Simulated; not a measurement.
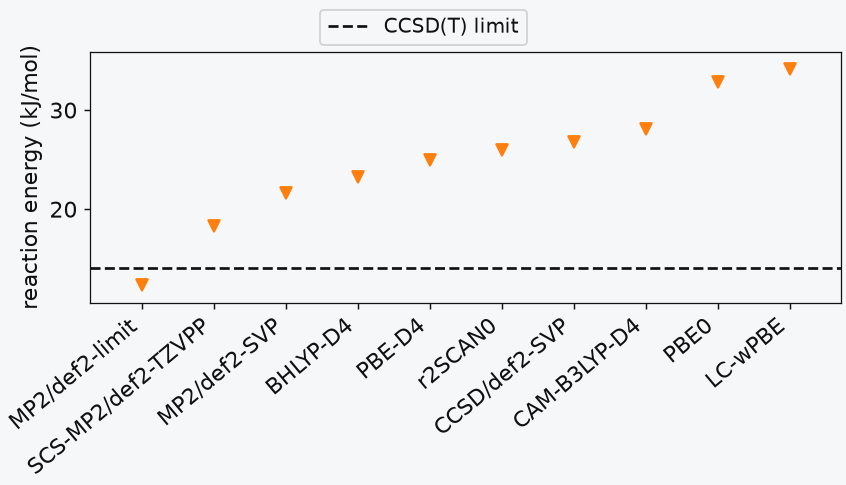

Electronic reaction energy of GaHBrF ([F][GaH][Br]) + CH₅FOSi (OC(F)[SiH3]) → CH₅BrFGaOSi (FC([SiH3])[O][GaH][Br]) + HF (F) (SMILES in brackets) at several levels (functionals in def2-TZVPP unless a basis is named), isolated molecules at PBE0-D4 triple-zeta geometries, minima by their frequencies, no zero-point or thermal terms. The line is frozen-core CCSD(T) at the basis limit (MP2 extrapolated from triple and quadruple zeta, plus CCSD(T) less MP2 in a smaller set). No dispersion term is added to r2SCAN0, PBE0 and LC-wPBE. The distance of SCS-MP2/def2-TZVPP, MP2/def2-SVP and CCSD/def2-SVP to the limit includes basis error.

Question: What range do the values span, the line included?

Answer: From 12.3 kJ/mol (MP2/def2-limit) to 34.2 kJ/mol (LC-wPBE).

Question: Give the values.

Answer:
| level | kJ/mol | less CCSD(T) limit |
| --- | --- | --- |
| MP2/def2-limit | 12.3 | −1.8 |
| SCS-MP2/def2-TZVPP | 18.4 | 4.3 |
| MP2/def2-SVP | 21.6 | 7.5 |
| BHLYP-D4 | 23.3 | 9.2 |
| PBE-D4 | 25.0 | 10.9 |
| r2SCAN0 | 26.0 | 11.9 |
| CCSD/def2-SVP | 26.8 | 12.7 |
| CAM-B3LYP-D4 | 28.1 | 14.0 |
| PBE0 | 32.8 | 18.7 |
| LC-wPBE | 34.2 | 20.1 |
| CCSD(T) limit | 14.1 | 0.0 |

Known limits of this run: no scalar relativity up to krypton; outer-core shells are correlated without core-valence functions, which makes the correlated values less sure; one conformer of each flexible molecule.
